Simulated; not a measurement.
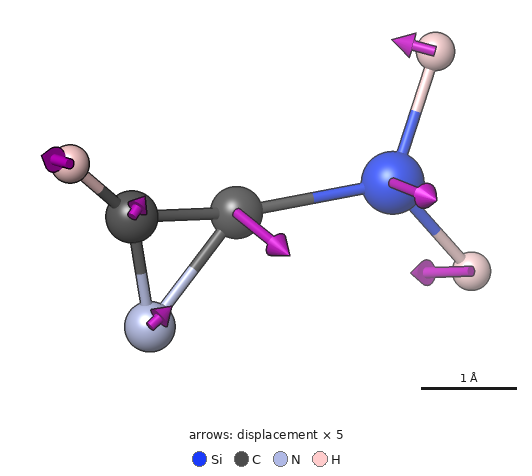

This is a relaxation of C2H3NSi. The starting structure is drawn; purple arrows show the displacements, magnified 5 times. The two geometries are superimposed by the best rigid fit.

A ball-and-stick model, seen at a tilt.

All numbers below come from RKS PBE0-D4/def2-TZVP.

The input:
```yaml
crystal:
  periodic: [false, false, false]
  atoms:
    - {symbol: Si, position_ang: [-0.702550, 1.150350, -0.471130]}
    - {symbol: C, position_ang: [-0.031960, -0.350840, 0.112490]}
    - {symbol: C, position_ang: [0.938760, -1.217140, 0.608820]}
    - {symbol: N, position_ang: [0.443270, -1.725170, -0.437470]}
    - {symbol: H, position_ang: [-1.537090, 1.274360, -1.651070]}
    - {symbol: H, position_ang: [-0.759190, 2.270550, 0.454370]}
    - {symbol: H, position_ang: [1.648760, -1.402110, 1.383990]}
basis:
  gaussian: {orbitals: def2-TZVP}
hamiltonian: {xc: pbe0, dispersion: d4}
relax: {f_tol: 0.005, max_steps: 200}
```

Command:
```bash
dft run in.yaml --threads 2 --pin off --events-out ev --progress --plain --max-ram 4352MiB
```

> Describe the change and its energy.

C2 moves most after the best rigid fit: 0.18 Å. Largest moves by element: C 0.18 Å, H 0.18 Å, Si 0.18 Å, N 0.07 Å. Among the contacts that change: C2–N4 1.555 → 1.467 Å, Si1–H5 1.451 → 1.478 Å, Si1–C2 1.745 → 1.727 Å, C3–H7 1.067 → 1.082 Å. Among the angles between lasting bonds that change: C2–Si1–H5 124.5° → 115.7°, C2–C3–H7 146.1° → 153.7°, Si1–C2–N4 139.4° → 145.8°. Over 10 accepted moves (11 points after the start) the energy falls by 4.13 kcal/mol. The largest force component goes from 1.3 to 0.0037 eV/Å. The line search rejected the trial step at point 3 of the run, counted from 0.

Timing: the PBE0-D4/def2-TZVP relaxation behind this (7 atoms in its input) needed 26 s of wall time on 2 threads of Arm Neoverse V2. The host was shared, so the time is rough. The program was a development build.
